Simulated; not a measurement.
## BH2Br− (SMILES [BH2-]Br): the energy, rung by rung

BH2Br− has 4 atoms, charge -1, and is taken as a doublet. SMILES: `[BH2-]Br`. Geometry: relaxed at GFN2-xTB.

```csv
atom,x (Å),y (Å),z (Å)
B,-0.3806,0.1488,0.0018
Br,1.5401,0.5809,0.6615
H,-0.7702,-0.8617,0.5475
H,-0.3893,0.1320,-1.2108
```

Each level gives the energy change with the B1–H3 bond stretched from 1.213 to 1.516 Å (eV). The values are calculated.

```tsv
level	kind	program	value (eV)	less FCI/STO-3G	CPU time (all runs)
U-revPBE/STO-3G	GGA	unnamed code	0.85	-0.05	3.6 s
UPBE/STO-3G	GGA	unnamed code	0.88	-0.02	3.5 s
UBHLYP/STO-3G	global hybrid	unnamed code	1.07	+0.17	3.4 s
UCAM-B3LYP/STO-3G	range-separated hybrid	unnamed code	1.00	+0.10	4.6 s
UB2PLYP/STO-3G	double hybrid	unnamed code	0.99	+0.09	4 s
UBCCD(T)/STO-3G	coupled cluster or CI	unnamed code	0.90	0.00	0.88 s
UCCSD(T)/STO-3G	coupled cluster or CI	unnamed code	0.90	0.00	0.73 s
UCCSDT(Q)/STO-3G	coupled cluster or CI	unnamed code	0.90	0.00	3.8 s
FCI/STO-3G	exact in the basis	unnamed code	0.90	0.00	5.5 s
```

FCI/STO-3G is exact within its basis and frozen core, so for wave-function methods in that basis the difference is their error; functionals converge differently with the basis, so for them it is only a difference. All-electron rows without a relativistic Hamiltonian named are non-relativistic. Sets without diffuse functions describe the anion poorly. The first shape isn't each level's own minimum. The values span 0.85 to 1.07 eV. All rows use very small basis sets, so none should be taken for the real molecule's value. In the correlated wave-function rows the outer d shell of Br is correlated, in sets not made for it. Times are those of the runs behind each value, whatever else they computed, on shared processors: orders of magnitude only.

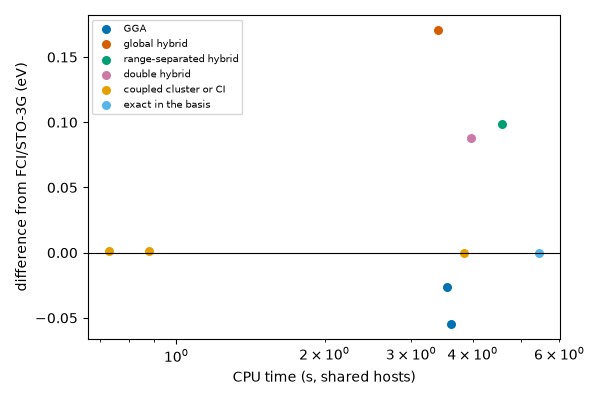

Difference from FCI/STO-3G against processor time, one point a level.
